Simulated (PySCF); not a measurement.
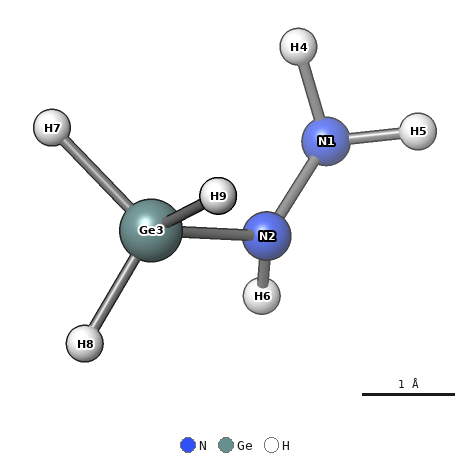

Figure 1. The structure as given in the input (ball-and-stick view, seen at a tilt; atoms are numbered from 1 in the order of the input). Sticks mark near contacts. Bond lengths as drawn: Ge–H 1.44 to 1.58 Å, Ge–N 1.86 Å, H–N 1.00 to 1.12 Å and N–N 1.39 Å.

**NMR shielding calculation, with input and output: GeN2H6**

System: GeN2H6.
Method: GIAO PBE0/pcSseg-1 NMR shielding, non-relativistic, gas phase (PySCF 2.14.0).

The geometry comes from this level: GFN2-xTB, MD frame at 1000 fs, 600 K. It belongs to a series of runs on one base structure; here: MD frame at 1000 fs, 600 K. Figures and captions count atoms from 1; the log counts them from 0 in places.

**Input**
```
{"job": {"kind": "nmr", "xc": "PBE0", "basis": "pcSseg-1", "pop": false}, "charge": 0, "multiplicity": 1}
N     -2.614600     0.797000     0.911300
N     -1.832900     0.781600    -0.237000
Ge    -0.226800    -0.092900    -0.565400
H     -2.283000     0.151800     1.761000
H     -2.682800     1.681000     1.432700
H     -2.553100     0.850800    -0.928900
H     -0.187000    -1.569100     0.004700
H     -0.000900    -0.212500    -1.984500
H      0.786400     0.652000     0.193000
```

The first line tells a small driver script what to run in PySCF; the rest is the geometry in Å.

Run on 1 CPU thread, shared host.

Command:
```bash
OMP_NUM_THREADS=1 python <driver script> task.json out
```

**The program's output**
```
coarse grid: 32488 points
cycle   1  E = -2189.3558639052  dE = -5.329e-01  |g| = 8.853e-01  |ddm| = 2.721e+00
cycle   2  E = -2189.3199536034  dE =  3.591e-02  |g| = 9.332e-01  |ddm| = 9.133e-01
cycle   3  E = -2189.4104714093  dE = -9.052e-02  |g| = 1.419e-01  |ddm| = 6.313e-01
cycle   4  E = -2189.4141969615  dE = -3.726e-03  |g| = 5.255e-02  |ddm| = 1.389e-01
cycle   5  E = -2189.4146848799  dE = -4.879e-04  |g| = 5.312e-03  |ddm| = 4.185e-02
cycle   6  E = -2189.4146895738  dE = -4.694e-06  |g| = 2.210e-03  |ddm| = 5.885e-03
final grid: 67256 points
cycle   7  E = -2189.4146914474  dE =  9.474e-07  |g| = 3.143e-03  |ddm| = 3.272e-03
cycle   8  E = -2189.4146893926  dE =  2.055e-06  |g| = 4.526e-03  |ddm| = 4.446e-03
cycle   9  E = -2189.4146933926  dE = -4.000e-06  |g| = 8.532e-05  |ddm| = 2.583e-03
cycle  10  E = -2189.4146933938  dE = -1.171e-09  |g| = 2.346e-05  |ddm| = 6.863e-05
cycle  11  E = -2189.4146933939  dE = -1.255e-10  |g| = 3.648e-06  |ddm| = 2.457e-05
```

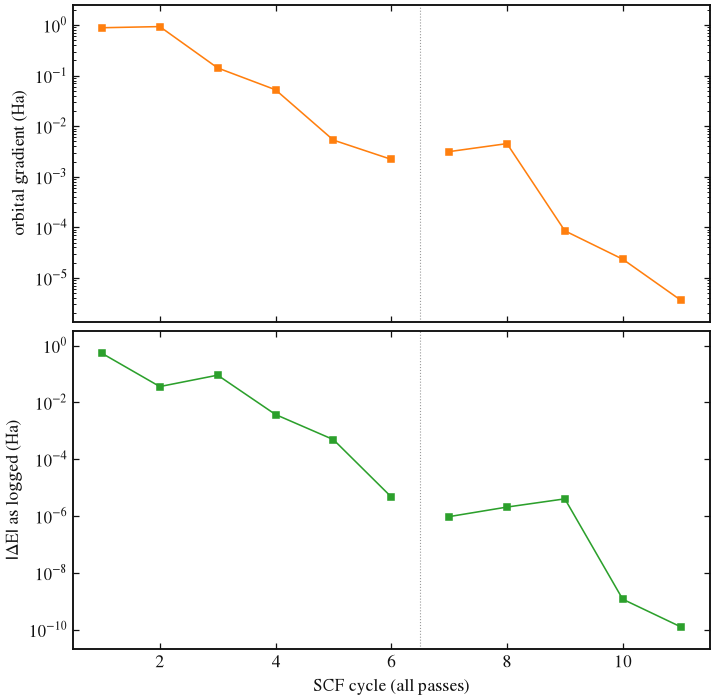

Figure 2. Convergence of the self-consistent field: orbital gradient and size of the energy change against the SCF cycle. The dotted line marks the change from a coarse to the final integration grid. The first 6 cycles use a coarse grid, the final grid takes over at cycle 7, and the field converges after 11 cycles in all.

```
converged SCF energy = -2189.4146933939

GIAO shielding tensors (ppm)
atom      isotropic    diamagn.    paramagn.     s11        s22        s33       span
  0 N      183.671     306.073    -122.403    115.372    190.570    245.071    129.699
  1 N      225.951     315.859     -89.908    159.790    190.013    328.050    168.260
  2 Ge    1470.322    2756.456   -1286.134   1333.202   1402.591   1675.175    341.973
  3 H       27.893      26.923       0.970     20.798     26.809     36.073     15.276
  4 H       28.745      29.022      -0.277     21.576     26.368     38.291     16.715
  5 H       29.232      30.983      -1.751     16.884     30.620     40.192     23.308
  6 H       26.325      28.037      -1.712     20.291     22.151     36.532     16.241
  7 H       27.926      30.063      -2.137     21.303     22.726     39.749     18.447
  8 H       27.494      30.066      -2.571     20.090     23.101     39.292     19.203
```

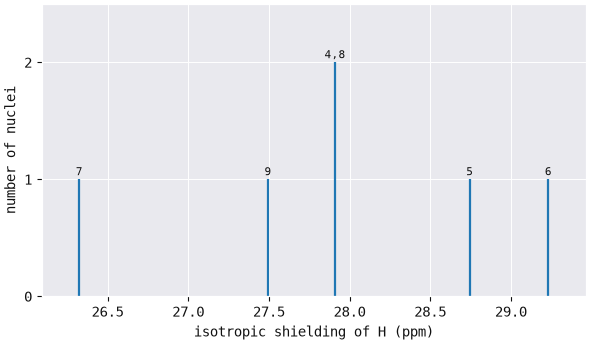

Figure 3. Isotropic shieldings of the hydrogen nuclei in this fixed geometry, labelled by atom number; shielding grows to the right, so chemical shift grows to the left. The least shielded is H7 (26.3 ppm), the most shielded H6 (29.2 ppm).

**Results in brief**

| quantity | value |
| --- | --- |
| outcome | converged |
| total energy | −2189.414693 hartree |
| HOMO | −5.67 eV |
| LUMO | 0.73 eV |
| dipole moment | 0.65 D |
| isotropic shielding, N | 183.7 to 226.0 ppm |
| isotropic shielding, Ge | 1470.3 ppm |
| isotropic shielding, H | 26.3 to 29.2 ppm |
| wall time | 14 s |
| peak memory | 0.48 GiB |

**Notes**

Spin–orbit coupling is left out, which matters for the heavy atoms.

Hardware used: one thread of Intel Xeon at 2.5 GHz. The machine was shared with other jobs.
